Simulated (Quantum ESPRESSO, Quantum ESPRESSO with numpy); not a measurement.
## CdTe: Seebeck coefficient, 300 K against p-type doping, fitted and tested on a withheld row

System: CdTe, 1 Cd and 1 Te in the cell, space group F-43m. Cell as run: a = 4.593, b = 4.593, c = 4.593 Å, angles 60.0, 60.0, 60.0°, 2 atoms. From the study “Carriers in CdTe”.

Method: DFT PBEsol, scalar-relativistic, plane waves, GBRV ultrasoft pseudopotentials (Quantum ESPRESSO 7.5). Settings shared by all rows: cutoff 40 Ry. The valence top is 3-fold degenerate, so holes have several branches whose masses depend on direction. Spin–orbit coupling, left out here, would split a branch off, which lowers the hole density of states and the p-type Seebeck coefficient. Semilocal functionals usually give gaps that are too small, and light masses that are too light along with them. Spin–orbit coupling is left out, which can shift and split bands of the heavier elements.

Mean of the diagonal.

Computed values, one withheld:

| p-type doping (cm⁻³) | Seebeck coefficient, 300 K (μV/K) |
| --- | --- |
| 1.000e17 | 762.3 |
| 1.000e18 | ? |
| 3.000e18 | 469.6 |
| 1.000e19 | 366.7 |
| 3.000e19 | 274.3 |
| 1.000e20 | 176.8 |
| 3.000e20 | 98.7 |
| 1.000e21 | 48.3 |

**Question.** Choose a law, fit it, and give the withheld Seebeck coefficient, 300 K (p-type doping = 1.000e18 cm⁻³).

**Law.** For a non-degenerate semiconductor the Seebeck coefficient moves by (k/e) ln 10 = 198 μV/K for each decade of carriers, a straight line in log10 n. Only rows with |S| over 200 μV/K (a picked bound, near the onset of degeneracy) and past any maximum of |S| are used. In symbols, S = c0 + c1 log10 n, with Seebeck coefficient, 300 K in μV/K.

**Fit.** Least squares on 4 rows: the means are 18.4885 for log10 n and 468.225 for the value; the sums about the means are Sxx = 3.45453 and Sxy = -681.371. So c1 = Sxy/Sxx = -197.24 and c0 = 468.225 − c1 × 18.4885 = 4114.9.

| p-type doping (cm⁻³) | log10 n | computed | fit | computed − fit |
| --- | --- | --- | --- | --- |
| 1.000e17 | 17 | 762.3 | 761.82 | 0.48 |
| 3.000e18 | 18.477 | 469.6 | 470.50 | -0.90 |
| 1.000e19 | 19 | 366.7 | 367.34 | -0.64 |
| 3.000e19 | 19.477 | 274.3 | 273.26 | 1.04 |

The slope is -197 μV/K a decade, 99 % of the non-degenerate 198.

**Prediction.** At p-type doping = 1.000e18 cm⁻³, log10 n = 18, so the law predicts 564.58 μV/K. The computed value is 564.0 μV/K, 0.58 below the prediction (0.1 % of it). The row lies between fitted rows, so this is an interpolation. The miss is smaller than the rms residual of the fit, 0.80.

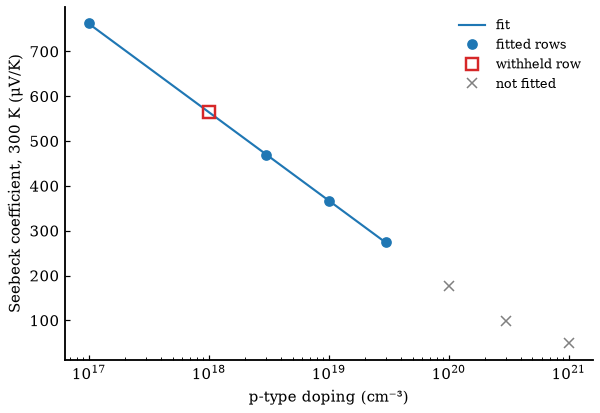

The rows, the fitted law and the withheld row.

Wall times in the study that this comes from, which may hold more runs than are used here (Quantum ESPRESSO's pw.x, PBEsol, CdTe, 2 atoms, cutoff 40 Ry), all on 4 MPI ranks of Arm Neoverse V2, shared host:

| run | k-mesh | dense mesh | runs | wall time |
| --- | --- | --- | --- | --- |
| SCF | 6×6×6 | – | 2 | 3.5 to 4.5 s each |
| cell relaxation | 6×6×6 | – | 1 | 16 s |
| states at fixed density | 18×18×18 | 18×18×18 | 1 | 29 s |
| bands at fixed density | – | – | 2 | 8.7 to 16 s each |

Each time is that of one step. Some steps read the files of earlier runs, which need not all be listed here.

[Hosts, paths, dates, database ids (printed as entryN), source tags and the programs' standing remarks are cut or masked in the printed files.]
